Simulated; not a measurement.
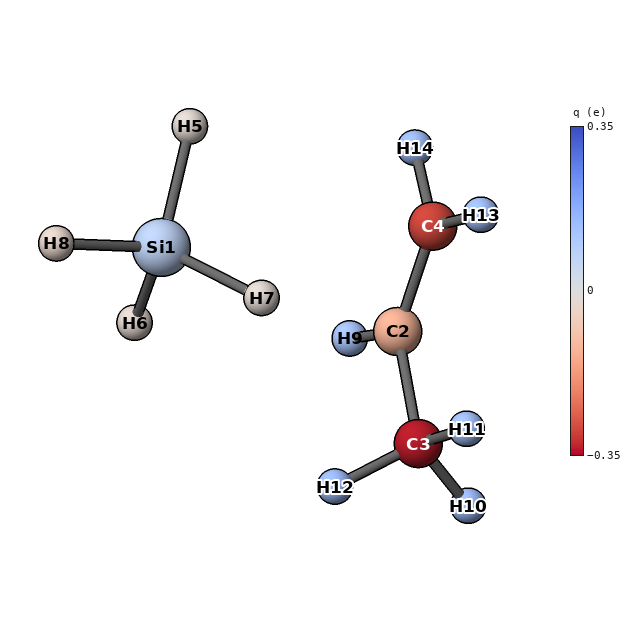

Atoms are coloured by their Mulliken charges. Computed geometry: PBE0-D4/def2-TZVP optimisation. Level of theory: RKS PBE0-D4/def2-TZVP.

List the Mulliken charges.

```json
{"atom": "Si1", "value (e)": "0.07"}
{"atom": "C2", "value (e)": "−0.12"}
{"atom": "C3", "value (e)": "−0.33"}
{"atom": "C4", "value (e)": "−0.29"}
{"atom": "H5", "value (e)": "−0.02"}
{"atom": "H6", "value (e)": "−0.02"}
{"atom": "H7", "value (e)": "−0.02"}
{"atom": "H8", "value (e)": "−0.03"}
{"atom": "H9", "value (e)": "0.12"}
{"atom": "H10", "value (e)": "0.13"}
{"atom": "H11", "value (e)": "0.12"}
{"atom": "H12", "value (e)": "0.13"}
{"atom": "H13", "value (e)": "0.12"}
{"atom": "H14", "value (e)": "0.13"}
```

Mulliken values depend strongly on the basis set and can even reverse the polarity of a bond.

Run time: a run of the PBE0-D4/def2-TZVP calculation behind this (14 atoms in its input) took 90 s on 4 threads of Arm Neoverse V2. The host was shared with other jobs. The program was a development build.
